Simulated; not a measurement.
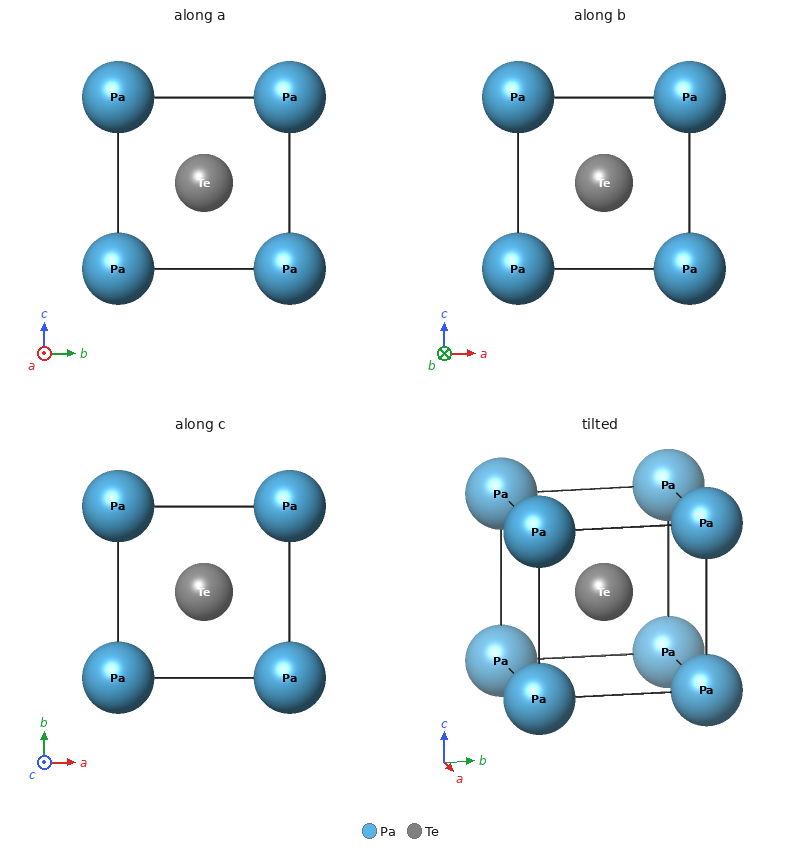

Spheres-only model, viewed along the a axis, along the b axis, along the c axis and slightly off an axis. The conventional unit cell is outlined; an atom on or near a face, edge or corner is repeated at each equivalent position.

Lattice parameters: a = 3.8349 Å, b = 3.8349 Å, c = 3.8349 Å, α = 90.000°, β = 90.000°, γ = 90.000°.

> Record the structure as a CIF with its space group and independent sites.

```cif
data_structure
_symmetry_space_group_name_H-M 'P m -3 m'
_symmetry_Int_Tables_number 221
_cell_length_a 3.8349
_cell_length_b 3.8349
_cell_length_c 3.8349
_cell_angle_alpha 90.000
_cell_angle_beta 90.000
_cell_angle_gamma 90.000
_cell_volume 56.40
loop_
_atom_site_label
_atom_site_type_symbol
_atom_site_symmetry_multiplicity
_atom_site_Wyckoff_symbol
_atom_site_fract_x
_atom_site_fract_y
_atom_site_fract_z
_atom_site_occupancy
Pa1 Pa 1 a 0.0000 0.0000 0.0000 1
Te1 Te 1 b 0.5000 0.5000 0.5000 1
```

It goes back to a structure type filled with these elements by a generator (whether the compound takes this form wasn't checked). Earlier steps of the study may have refined or changed the cell and positions. It was run through an electronic-structure code as a DFT input.

At this level of theory the cell isn't at rest (stretched, at -11 GPa), so its distances can differ from those at equilibrium, the more so the softer the solid.

Run time: the LDA single point behind this (2 atoms in its input) took 4 s of wall time on 4 threads of Arm Neoverse N1. The command was `dft run input.yaml --threads 4 --pin off --max-ram 4096MiB --backend cpu --events-out ev --progress --plain --runs-dir out`. The host was shared with other jobs. The program was a development build.
